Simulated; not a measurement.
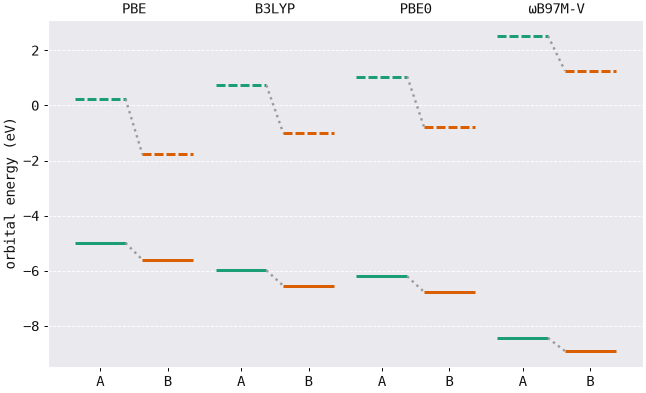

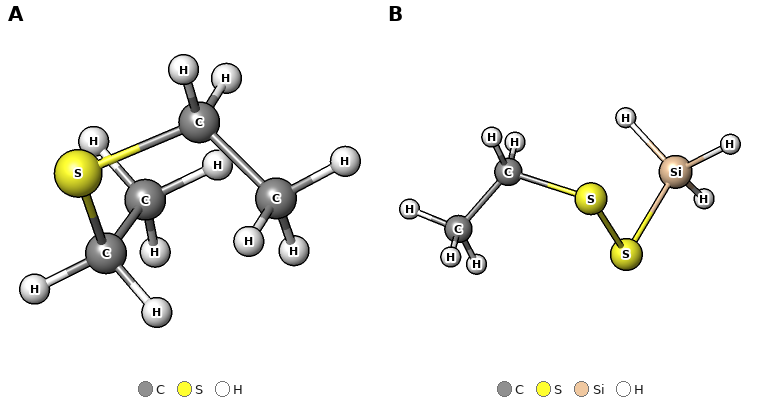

One change: A, C₄H₁₀S (SMILES CCSCC), becomes B, C₂H₈S₂Si (SMILES CCSS[SiH3]). C₂H₅ on S is replaced by SiH₃S (bound through S). HOMO (solid) and LUMO (dashed) computed in def2-TZVPP at PBE0-D4/def2-TZVP geometries, both minima by their frequencies, gas phase. Empty levels above zero depend strongly on the basis.

What does the change do to HOMO and LUMO?

Answer. PBE: the HOMO falls by 0.61 eV, the LUMO falls by 2.01 eV, and the separation goes from 5.23 to 3.82 eV. B3LYP: the HOMO falls by 0.56 eV, the LUMO falls by 1.73 eV, and the separation goes from 6.71 to 5.54 eV. PBE0: the HOMO falls by 0.56 eV, the LUMO falls by 1.84 eV, and the separation goes from 7.25 to 5.98 eV. ωB97M-V: the HOMO falls by 0.47 eV, the LUMO falls by 1.26 eV, and the separation goes from 10.96 to 10.17 eV.

Do the functionals agree on the effect?

Answer. They agree on the direction for both levels; the HOMO shift lies between −0.61 and −0.47 eV and the LUMO shift between −2.01 and −1.26 eV, while the separations themselves differ by up to 6.3 eV between functionals.

Known limits of this run: one conformer of each flexible molecule.
